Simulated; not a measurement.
**Ir: single-point calculation**

The run: single-point calculation of Ir (3 atoms in the cell). Method and program: DFT, PBE, plane waves, PAW, no spin polarisation.

The structure was built on a prototype by a generator; it need not be a known phase. Figures and captions count atoms from 1; the log counts them from 0 in places.

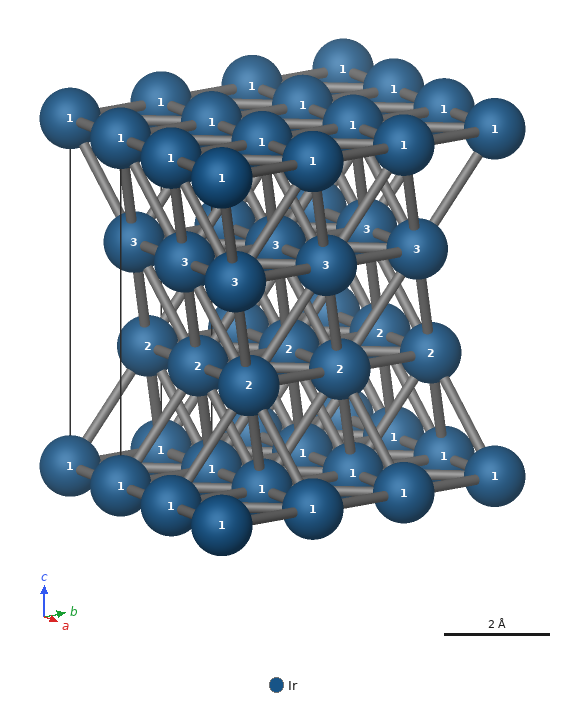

**Figure 1.** The input geometry (ball-and-stick view of the cell of the calculation, repeated 3 × 3 × 1, seen slightly off an axis; atoms are numbered from 1 in the order of the input). Near neighbours in the crystal (not all of them lie inside the picture): Ir has 12 Ir at 2.74 Å.

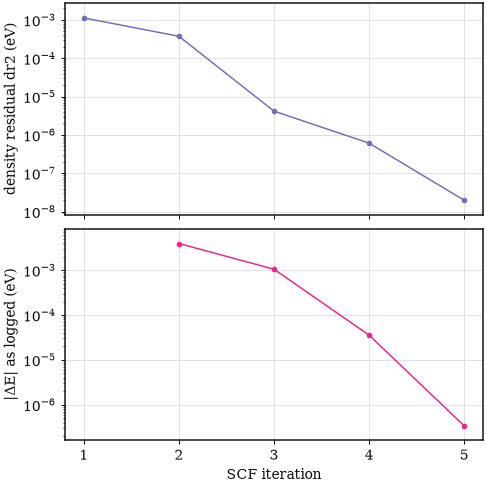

**Figure 2.** Convergence of the self-consistent field: density residual dr2 and size of the energy change against the SCF iteration. The residual falls at every step.

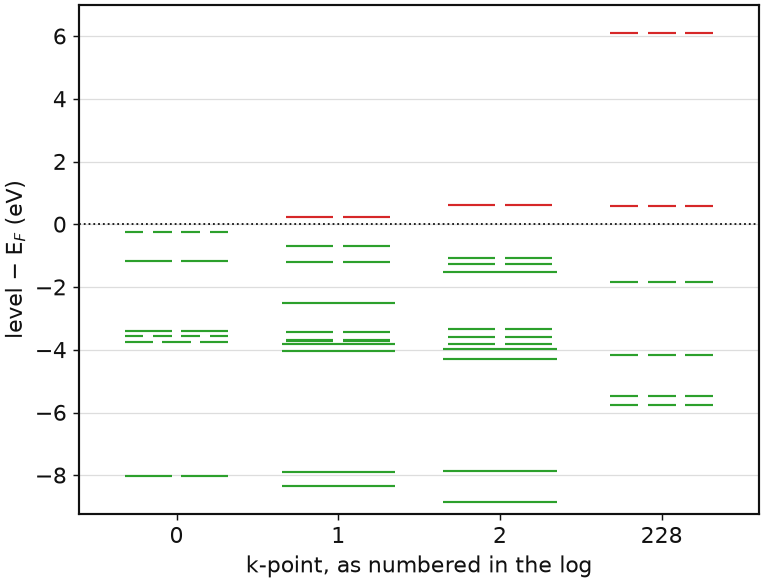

**Figure 3.** Kohn–Sham levels near the Fermi level (dotted) at the few k-points that the log prints; levels within 0.02 eV of each other stand side by side. The system is metallic on the full mesh.

The input that produced these results follows, with the program's output.

Input file
```yaml
crystal:
  lattice:
    - [2.7363708924, 0.0, 0.0]
    - [-1.3681854462, 2.369766707, 0.0]
    - [0.0, 0.0, 6.7063174468]
  atoms:
    - { symbol: Ir, position: [0.0, 0.0, 0.0] }
    - { symbol: Ir, position: [0.3333333333, 0.6666666667, 0.3333333333] }
    - { symbol: Ir, position: [0.6666666667, 0.3333333333, 0.6666666667] }
basis:
  ecutwfc: 420
kpoints:
  mp_grid: { grid: [18, 18, 7] }
hamiltonian:
  xc: pbe
scf:
  occupations: { method: cold, width: 0.1 }
output:
  forces: true
  eigenvalues: true
  stress: true
```

Run as:
```bash
dft run input.yaml --threads 1 --pin off --max-ram 2560MiB --backend cpu --events-out ev --progress --plain --runs-dir out
```

What the program printed
```
Engine: dft, x86_64-unknown-linux-gnu
Pseudopotentials: kind: paw
Pseudopotential: Ir, paw, valence charge 17, recommended cutoff 420 eV (normal), Ir.paw
Functional definition: PBE
  parameter kappa = 0.804
  parameter beta = 0.06672455060314922
  exchange = pbe_x(kappa = kappa, mu = beta*pi^2/3)
  correlation = pbe_c(beta = beta)
Crystal: 3 atoms, lattice volume = 43.488 Å³
Basis set: ecut = 420 eV, 857 PW (Γ), exchange–correlation on 40×40×90 points (8 copies of the dense FFT grid, shifted against one another)
Bands: 31, of which v1, the nominal top of the filled ones, is band 26 counted from 1 (25 counted from 0)
Symmetry: 36 space group operations
Space group: R-3m (ITA 166), of the structure as read, at distance tolerance 3.5e-5 Å
k-points: 229 of 2268
Non-local potential: Ir, projectors of the file, l = 0: 3, l = 1: 2, l = 2: 2, l = 3: 1
PAW form: soft (Blöchl's): semilocal exchange-correlation on the pseudo side does not see the compensation charge
PAW one-centre angular grid: Ir, 590 points (default); XC on 64 Gauss nodes
Initial density: superposition of atomic densities (neutral atoms: chi_scale 0, normalization atom), corrected by the library's trained network
Initial wavefunctions: pseudopotential atomic-orbital guess
Functional: x = pbe(κ = 0.804, μ = 0.2195149727645171), c = pbe(β = 0.06672455060314922)
SCF iter   1: F=—  HF=-35805.928362 eV  |F-HF|=—  |Δ(HF+E_count)|=         —  Δρ=4.07e-3  dr2=1.13e-3  ethr=1.77e-3  ⟨swp⟩=5.0  Hψ=23761  notcnv=0
preconditioner: auto → Kerker (q_TF=auto, 2.802 Å⁻¹)  [metal: Δε(μ)=0.005 eV  Ē_g=7.263 eV  σ=0.100 eV  W_gap=0.04  n_scr=10 (ndim 8)  ℏωp=29.3 eV  f_vac=0.000  D(μ)=2.90/eV (n_scr^D=36)]
SCF iter   2: F=—  HF=-35805.932289 eV  |F-HF|=—  |Δ(HF+E_count)|=   3.93e-3  S|Δr|=    0.00e0  Δρ=2.30e-3  dr2=3.75e-4  ethr=2.22e-6  ⟨swp⟩=3.2  Hψ=16848  notcnv=0
SCF iter   3: F=—  HF=-35805.933343 eV  |F-HF|=—  |Δ(HF+E_count)|=   1.05e-3  S|Δr|=    0.00e0  Δρ=1.58e-4  dr2=4.18e-6  ethr=7.36e-7  ⟨swp⟩=2.0  Hψ=10027  notcnv=0
SCF iter   4: F=—  HF=-35805.933308 eV  |F-HF|=—  |Δ(HF+E_count)|=   3.56e-5  S|Δr|=    0.00e0  Δρ=5.74e-5  dr2=6.11e-7  ethr=8.19e-9  ⟨swp⟩=2.3  Hψ=9819  notcnv=0
SCF iter   5: F=-35805.933308 eV  HF=-35805.933308 eV  |F-HF|=3.75e-9  |Δ(HF+E_count)|=   3.38e-7  S|Δr|=    0.00e0  Δρ=8.92e-6  dr2=1.98e-8  ethr=1.96e-10  ⟨swp⟩=5.9  Hψ=26097  notcnv=0
SCF 1 converged in 5 iterations: F = -35805.933308 eV  dr2 = 1.98e-8
  greatest PAW one-centre occupation: 1.000 electrons in one spin orbital (limit 2), on the Ir atom at site 2 (counted from 0), in its partial waves of l = 0
SCF converged after 5 iterations
Stability not checked: this state was not tested for a lower state beside it, because cold or Methfessel-Paxton smearing, or corrected tetrahedra, fill the levels in a way that the test cannot read (fill_not_monotonic; see scf.lower_state_search)
Free energy (F): -35805.933308 eV
Harris-Foulkes:  -35805.933308 eV  (|F-HF|=3.75e-9)
Internal energy: -35805.930869 eV  (E = F + TS)
E sigma→0 (E₀):  -35805.932495 eV
Entropy (-TS):   -0.002439 eV (-0.813 meV/atom)
Fermi energy:    25.061523 eV
--- Per-component energies (eV) ---
  E_band       = -281.462342
  E_kinetic    = 1867.254088
  E_local      = -3274.602720  (includes V_loc(G=0)·N_el)
  E_nonlocal   = 217.543274
  E_hartree    = 1251.690878
  E_xc         = -803.517562
  E_vxc        = -899.777363  (∫ρ·V_xc dr)
  E_paw        = -27669.959945  (= ΣΔE_a)
  E_vpaw       = -695.262944  (= ΣTr[D̂ρ^β])
  E_aug_tail   = 0.000161  (compensation charges beyond the density's cutoff)
  E_ewald      = -7394.339043
  E_smearing   = -0.002439  (= −TS)
  E_closure    = -0.000000  (closes the sum)
  Σ components = -35805.933308   (vs F -35805.933308, Δ=0.00e0)
--- Forces (eV/Å), atoms counted from 1 ---
  atom   1  Ir     0.00000000    -0.00000000     0.00000000
  atom   2  Ir     0.00000000     0.00000000     0.00000000
  atom   3  Ir    -0.00000000    -0.00000000     0.00000000
  max |Σ_I F_I| component: 9.46e-28 eV/Å
--- Stress (GPa, compression-positive) ---
       -0.032778       0.000000      -0.000000
       -0.000000      -0.032778      -0.000000
       -0.000000      -0.000000      -0.029021
  P = ⅓ Tr σ = -0.0315 GPa (-0.315 kbar)
--- Band table (eV; the first three rows and the last of 229) ---
  k-point 0: bands = ["-67.7579", "-67.7140", "-67.7140", "-24.8053", "-24.8053", "-24.3442", "-24.3442", "-24.3442", "-24.3442", "-24.2673", "-24.2673", "-24.2583", "14.1786", "17.0315", "17.0315", "21.2959", "21.3002", "21.3002", "21.5064", "21.5064", "21.5064", "21.5064", "21.6534", "21.6534", "23.8908", "23.8908", "24.8316", "24.8316", "24.8316", "24.8316", "36.0256"]
  k-point 1: bands = ["-67.7566", "-67.7221", "-67.7071", "-24.8875", "-24.7065", "-24.3560", "-24.3560", "-24.3301", "-24.3301", "-24.2750", "-24.2696", "-24.2696", "14.2777", "16.7176", "17.1611", "21.0295", "21.2429", "21.3427", "21.3427", "21.3675", "21.3675", "21.6457", "21.6457", "22.5642", "23.8630", "23.8630", "24.3666", "24.3666", "25.2966", "25.2966", "34.5137"]
  k-point 2: bands = ["-67.7528", "-67.7308", "-67.7022", "-24.9463", "-24.5995", "-24.3645", "-24.3645", "-24.3234", "-24.3149", "-24.3149", "-24.2763", "-24.2763", "14.5679", "16.2066", "17.1908", "20.7626", "21.1008", "21.2607", "21.2607", "21.4585", "21.4585", "21.7356", "21.7356", "23.5411", "23.7962", "23.7962", "23.9920", "23.9920", "25.6739", "25.6739", "33.1161"]
  k-point 228: bands = ["-67.6845", "-67.6845", "-67.6845", "-24.8288", "-24.8288", "-24.8288", "-24.6577", "-24.6577", "-24.6577", "-24.4658", "-24.4658", "-24.4658", "19.3059", "19.3059", "19.3059", "19.5797", "19.5797", "19.5797", "20.9035", "20.9035", "20.9035", "23.2257", "23.2257", "23.2257", "25.6388", "25.6388", "25.6388", "31.1741", "31.1741", "31.1741", "32.1059"]
```

Summary

- outcome: converged
- space group (tolerance 0.01 Å): Fm-3m (225)
- electrons treated: 51
- free energy: −35805.9333 eV
- Fermi energy: 25.062 eV
- gap on the k-point mesh: none (metallic)
- pressure: −0.03 GPa
- largest force (length of the vector): under 0.001 eV/Å
- hardware: 1 thread of AMD EPYC (Zen 3), 189 GiB of memory available, shared host
- wall time: 22 s
- peak memory: 0.49 GiB

Notes

Settings chosen away from the usual ones: scf.occupations.method set to cold (from gaussian). Spin–orbit coupling is left out, which matters for Ir.
